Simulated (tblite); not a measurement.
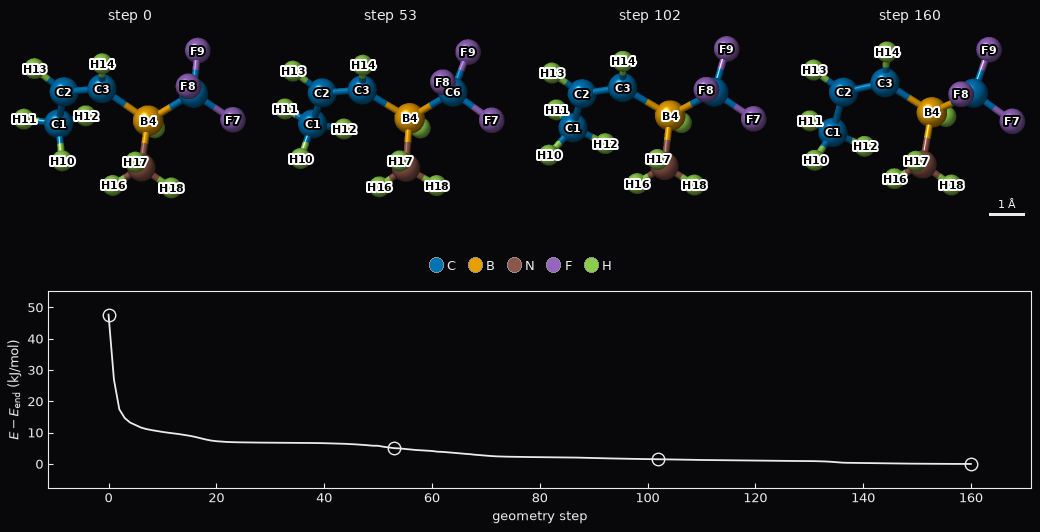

Frames of a relaxation of C₄H₉BF₃N, marked on the history of the run. Style: ball-and-stick. Shown at a tilt.

Computed with tblite, GFN2-xTB geometry optimisation, gas phase. 

Describe the path.

Answer. The largest move after the best rigid fit is that of an H atom, 1.06 Å. Largest moves by element: H 1.06 Å, F 0.66 Å, C 0.41 Å, N 0.37 Å, B 0.35 Å. Among the contacts that change: B–N 1.539 → 1.635 Å, C–F 1.387 → 1.342 Å, H–N 1.049 → 1.018 Å, C–H 1.115 → 1.093 Å. Bond angles that change, for instance: N–B–C 110.4° → 101.4°, B–C–F 109.4° → 116.7°, C–B–H 109.6° → 116.7°. Among other motions, groups turn about C–C by about 40°, B–C by about 25°. After 160 geometry steps the energy has fallen by 47.7 kJ/mol. The run took 0.9 s on 1 thread of Arm Neoverse V2 (shared host). From step 0 to 53: an H atom moves most (0.62 Å), energy −42.7 kJ/mol. From step 53 to 102: an H atom moves most (0.54 Å), energy −3.55 kJ/mol. From step 102 to 160: an H atom moves most (0.44 Å), energy −1.49 kJ/mol.
